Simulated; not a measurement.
# Single-point calculation of TaO₃ (part 1 of 2)

TaO₃ (4 atoms in the cell), computed with DFT r2SCAN, scalar-relativistic, plane waves, PAW, spin-polarised.

The structure was made by swapping elements on the sites of another compound; it need not be a known phase. It belongs to a series of runs on one base structure; here: BiF3 (D0_3) type (Fm-3m, No. 225). Figures and captions count atoms from 1; the log counts them from 0 in places.

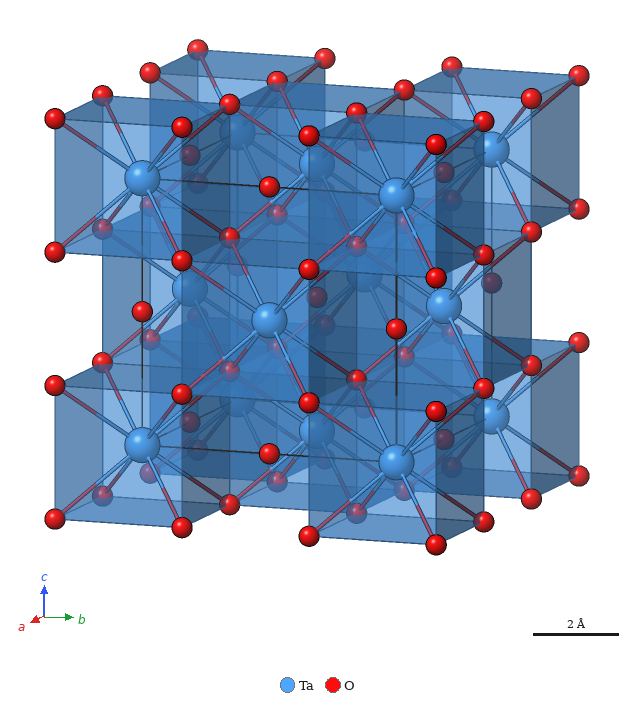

Figure 1. The structure (polyhedral view of the cell 4 times as large as that of the calculation, set on its symmetry axes, seen slightly off an axis; polyhedra are completed across the faces of the cell). An atom can appear more than once, as a periodic image.

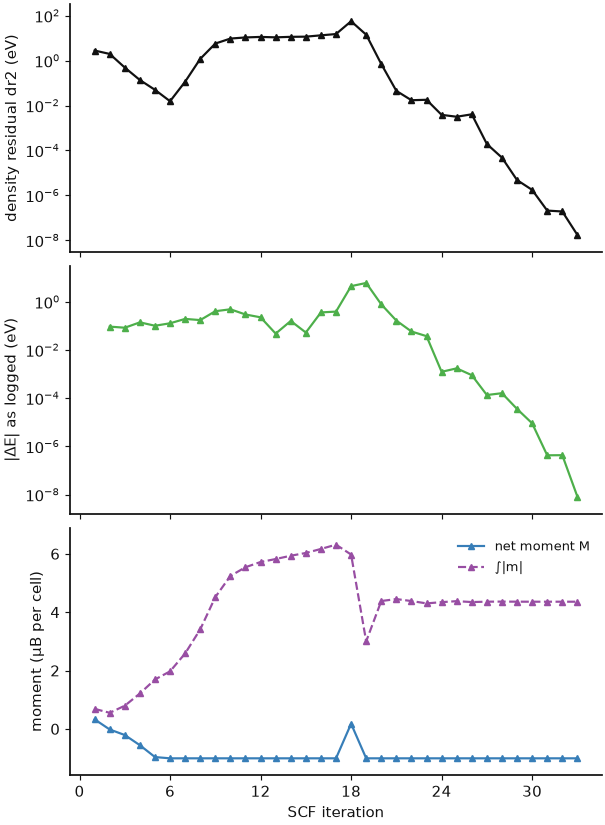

Figure 2. Convergence of the self-consistent field: density residual dr2, size of the energy change and magnetic moment against the SCF iteration. The residual falls unevenly and jumps up by a factor of two or more 4 times on the way down. The net moment goes from 0.3 to −1.0 μB per cell.

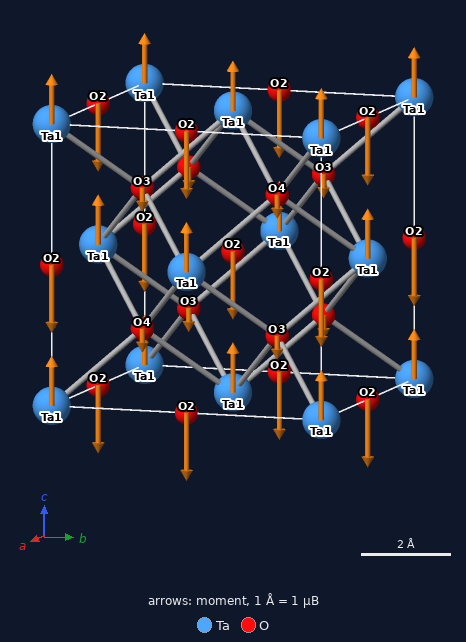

Figure 3. Magnetic moments of the sites as orange arrows (ball-and-stick view of the cell 4 times as large as that of the calculation, set on its symmetry axes, seen slightly off an axis; atoms are numbered from 1 in the order of the input); small moments hardly show. The run is collinear, so the axis drawn is arbitrary. Site moments: O2 (−1.56 μB); Ta1 (1.14 μB); O3, O4 (−0.55 μB). They are counted near the atoms and needn't add up to the moment of the cell.

The input and output of the run follow.

**The input**
```yaml
crystal:
  lattice:
    - [0.0, 3.2149474887, 3.2149474887]
    - [3.2149474887, 0.0, 3.2149474887]
    - [3.2149474887, 3.2149474887, 0.0]
  atoms:
    - { symbol: Ta, position: [0.0, 0.0, 0.0], spin: 1.0 }
    - { symbol: O, position: [0.5, 0.5, 0.5] }
    - { symbol: O, position: [0.25, 0.25, 0.25] }
    - { symbol: O, position: [0.75, 0.75, 0.75] }
basis:
  ecutwfc: 500
kpoints:
  mp_grid: { grid: [6, 6, 6] }
hamiltonian:
  xc: r2scan
scf:
  occupations: { method: gaussian, width: 0.1 }
  lower_state_search: "off"
output:
  forces: true
  stress: true
  eigenvalues: true
  populations: true
magnetization:
  spin_polarized: true
```

Run as:
```bash
dft run input.yaml --threads 1 --pin off --max-ram 3072MiB --backend cpu --events-out ev --progress --plain --runs-dir out
```

**What the program printed**
```
Engine: dft, aarch64-unknown-linux-gnu
Pseudopotentials: kind: paw
Pseudopotential: Ta, paw, valence charge 13, recommended cutoff 500 eV (meta_gga), Ta.paw
Pseudopotential: O, paw, valence charge 6, recommended cutoff 500 eV (meta_gga), O.paw
Functional definition: r2SCAN
  parameter k0 = 0.174
  parameter k1 = 0.065
  parameter a1 = 4.9479
  exchange = r2scan_x(k0 = k0, k1 = k1, a1 = a1)
  correlation = r2scan_c
Crystal: 4 atoms, lattice volume = 66.459 Å³
Basis set: ecut = 500 eV, 1687 PW (Γ), exchange–correlation on 144×144×144 points (64 copies of the dense FFT grid, shifted against one another)
Bands: 20, of which v1, the nominal top of the filled ones, is band 16 counted from 1 (15 counted from 0)
Symmetry: 48 space group operations
Space group: Fm-3m (ITA 225), of the structure as read, at distance tolerance 4.1e-5 Å
Magnetic group: BNS 225.116 (UNI 1618), of the structure as read, at distance tolerance 4.1e-5 Å
k-points: 16 of 216
Non-local potential: Ta, projectors of the file, l = 0: 3, l = 1: 2, l = 2: 2, l = 3: 1
Non-local potential: O, projectors of the file, l = 0: 2, l = 1: 2, l = 2: 1
PAW form: soft (Blöchl's): semilocal exchange-correlation on the pseudo side does not see the compensation charge
PAW frozen core: Ta, regenerated for the run's functional (the file was generated under x = pbe(κ = 0.804, μ = 0.2195149727645171), c = pbe(β = 0.06672455060314922))
PAW frozen core: O, regenerated for the run's functional (the file was generated under x = pbe(κ = 0.804, μ = 0.2195149727645171), c = pbe(β = 0.06672455060314922))
PAW one-centre angular grid: Ta, 590 points (default); XC on 160 Gauss nodes
PAW one-centre angular grid: O, 302 points (default); XC on 160 Gauss nodes
Initial density: superposition of atomic densities (chi_scale 0.1, normalization cell, long waves kept (reshape's long-wave potential 0.00 eV rms))
Starting moments: Σ|m| = 1 μB on 1 of 4 sites
Initial wavefunctions: pseudopotential atomic-orbital guess
Functional: x = r2scan, c = r2scan; τ floored in thin density (d = 2e-4 eV/Å³)
```

Cost: a run of the r2SCAN single point behind this (4 atoms in its input) took 37 s of wall time on one thread of Arm Neoverse V2, with a peak memory of 0.53 GiB. The host was shared, and the program was a development build.
